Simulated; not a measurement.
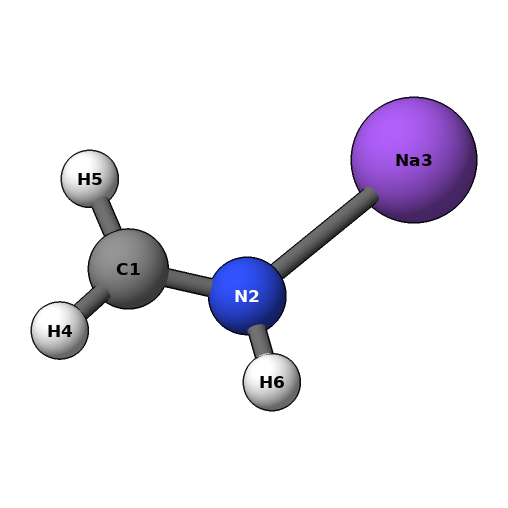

The questions are on Mulliken charges. Charge 0, doublet. The computed structure is the end point of a PBE0-D4/def2-TZVP optimisation. No frequency run is at hand to confirm it as a minimum. Properties computed with UKS PBE0-D4/def2-TZVP.

Question: Which atom carries the highest charge (most positive or least negative)?

Answer: H6 (0.23 e).

Question: And the lowest?

Answer: N2 (−0.40 e).

List the Mulliken charges.

```json
{"atom": "C1", "value (e)": "−0.05"}
{"atom": "N2", "value (e)": "−0.40"}
{"atom": "Na3", "value (e)": "−0.05"}
{"atom": "H4", "value (e)": "0.13"}
{"atom": "H5", "value (e)": "0.14"}
{"atom": "H6", "value (e)": "0.23"}
```

Mulliken values depend strongly on the basis set and can even reverse the polarity of a bond.

Timing: the PBE0-D4/def2-TZVP relaxation behind this (6 atoms in its input) needed 44 s of wall time on 2 threads of Arm Neoverse V1. The host was shared, so the time is rough. The program was a development build.
